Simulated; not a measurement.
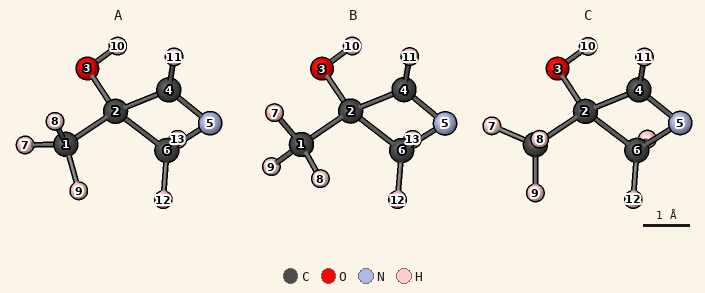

3 geometries from a converged minimum-energy path of C₄H₇NO, shuffled. The picture is a ball-and-stick view, seen from a free direction.

Theory: RKS BHLYP/cc-pVDZ. Settings: 7 movable images; climbing image; force threshold 0.05 eV/Å; iteration limit 60; starting path by image-dependent pair potential.

**Which frame is the transition state?**

C. In order along the path, whose images run from 0 to 8: B (image 0, 0.000 eV), C (image 4, +0.153 eV), A (image 6, +0.077 eV). The motion is a rotation about the C1–C2 bond by about 120°. No bond forms or breaks between the ends. Bond angles that change up to the highest image, for instance: C2–C1–H9 109.5° → 111.8°.

Time and hardware: of two timed runs behind this, the shorter took 1.7 min of wall time and the longer 2.2 min, on 2 threads of AMD EPYC 9B14 (Zen 4). The hosts were shared with other jobs. The program was a development build.
